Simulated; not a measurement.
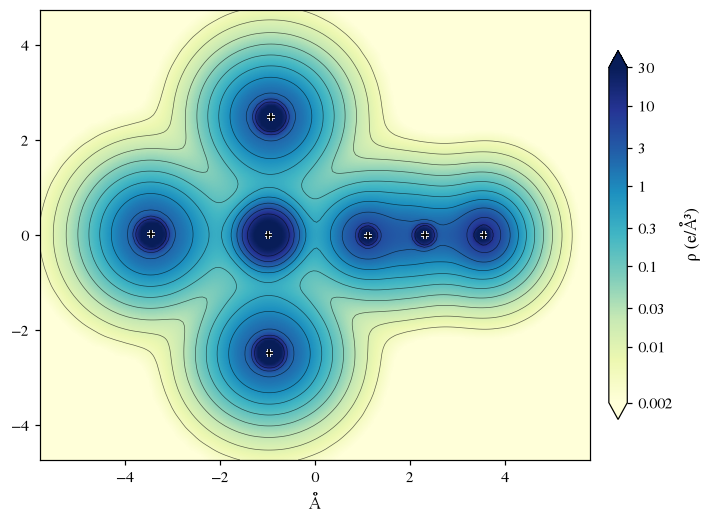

The total electron density on a plane through atoms (crosses mark nuclei in the plane).

All numbers below come from an electronic-structure code, UKS PBE0-D4/def2-TZVPD.

Candidates:
A. C4HCoN4···CN (charge −3, triplet)
B. CCl5CoNO (charge −3, quintet)

Which system is this?

Answer. Candidate B: CCl5CoNO on the plane of atoms N2, Co1 and Cl8, which holds Co, N, C, O and Cl. C–N (1.20 Å): ρ at the midpoint is about 3.2 e/Å³. C–O (1.24 Å): the density is about 3.1 e/Å³ at the midpoint.

Time and hardware: of two timed runs behind this (PBE0-D4/def2-TZVPD single point), the shorter took 2.3 min of wall time and the longer 9.7 min, on 6 threads of Intel Xeon at 2.5 GHz or Intel Xeon at 2.7 GHz. Shared hosts; development build.
